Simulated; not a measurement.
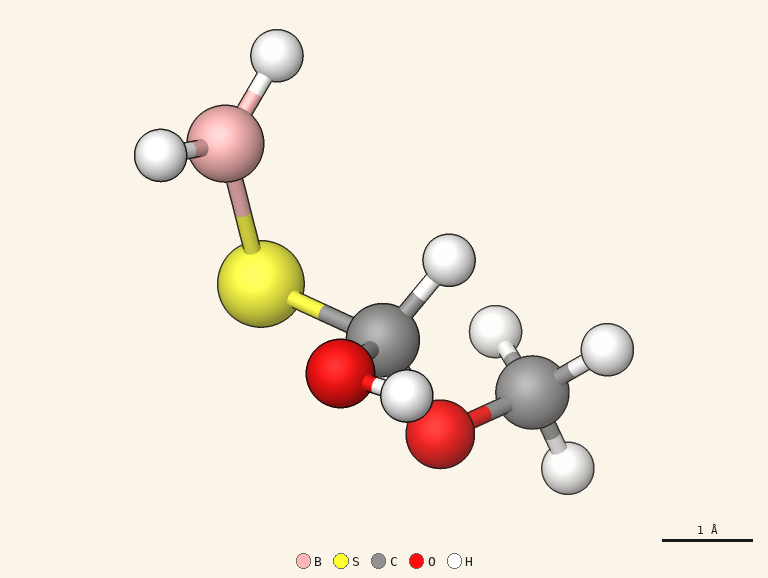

Starting geometry of the run.

The calculation was set up as follows.

```yaml
crystal:
  periodic: [false, false, false]
  atoms:
    - {symbol: B, position_ang: [0.776400, -2.546800, 0.248800]}
    - {symbol: S, position_ang: [-0.806100, -1.416800, 0.436600]}
    - {symbol: C, position_ang: [-0.152300, 0.008700, -0.503000]}
    - {symbol: O, position_ang: [0.057800, -0.339400, -1.843400]}
    - {symbol: O, position_ang: [-1.005600, 1.096900, -0.394900]}
    - {symbol: C, position_ang: [-0.712600, 1.874800, 0.776500]}
    - {symbol: H, position_ang: [1.621800, -2.451500, 1.041300]}
    - {symbol: H, position_ang: [0.863600, -3.200500, -0.704100]}
    - {symbol: H, position_ang: [0.908200, 0.262500, -0.062100]}
    - {symbol: H, position_ang: [0.454600, 0.400500, -2.268300]}
    - {symbol: H, position_ang: [-1.494200, 2.647900, 0.913000]}
    - {symbol: H, position_ang: [0.292700, 2.371900, 0.694600]}
    - {symbol: H, position_ang: [-0.783800, 1.256900, 1.679900]}
basis:
  gaussian: {orbitals: def2-SVP}
hamiltonian: {xc: pbe, dispersion: d4}
relax: {f_tol: 0.03, max_steps: 200}
```

It was started with:

```sh
dft run in.yaml --threads 2 --pin off --events-out ev --progress --plain --max-ram 32768MiB --backend cpu
```

Result (its end):

```
1367 factors; their error is unknown
mean field -17771.96984540 eV, -653.1078455447 hartree, gradient 1.5e-5 eV, S^2 0.000000; 1 other end points of the search recorded, 0 dependent functions left out
the calculation of the forces begins
reference -17771.96988248 eV, -653.1078469071 hartree; 28, 28 occupied and 95, 95 virtual orbitals, 1367 factors
Total energy: -17772.25027793 eV, -653.1181512502 hartree
Atom 0 at     0.563400    -2.267619     0.520756 Å, force    -0.002120    -0.001963     0.000082 eV/Å
Atom 1 at    -0.674170    -1.413903    -0.402544 Å, force     0.002316    -0.004810     0.009265 eV/Å
Atom 2 at     0.214090     0.244660    -0.887834 Å, force    -0.010608    -0.001164    -0.015201 eV/Å
Atom 3 at     0.403382     0.312205    -2.239555 Å, force     0.012579     0.002276     0.000515 eV/Å
Atom 4 at    -0.548226     1.320054    -0.469119 Å, force     0.002953    -0.000486     0.004400 eV/Å
Atom 5 at    -0.630892     1.503504     0.934992 Å, force     0.000696     0.000842    -0.001822 eV/Å
Atom 6 at     1.643573    -1.749154     0.735862 Å, force    -0.002486     0.001795    -0.002985 eV/Å
Atom 7 at     0.282634    -3.375996     0.926656 Å, force     0.000499     0.000198    -0.000211 eV/Å
Atom 8 at     1.207242     0.176250    -0.384535 Å, force    -0.003494     0.003233    -0.002365 eV/Å
Atom 9 at    -0.463279     0.519244    -2.645092 Å, force    -0.000234     0.000263     0.008297 eV/Å
Atom 10 at    -1.211947     2.428644     1.105356 Å, force    -0.000461     0.000574     0.000066 eV/Å
Atom 11 at     0.379751     1.618126     1.390617 Å, force     0.000757     0.000054     0.000823 eV/Å
Atom 12 at    -1.145057     0.649085     1.429339 Å, force    -0.000397    -0.000812    -0.000865 eV/Å
Dipole moment:    -0.137873     0.391857     0.116891 e Å
```

Cost: the run behind this (13 atoms in its input) took 66 s of wall time on 2 threads of AMD EPYC 7R13. The host was shared, and the program was a development build.
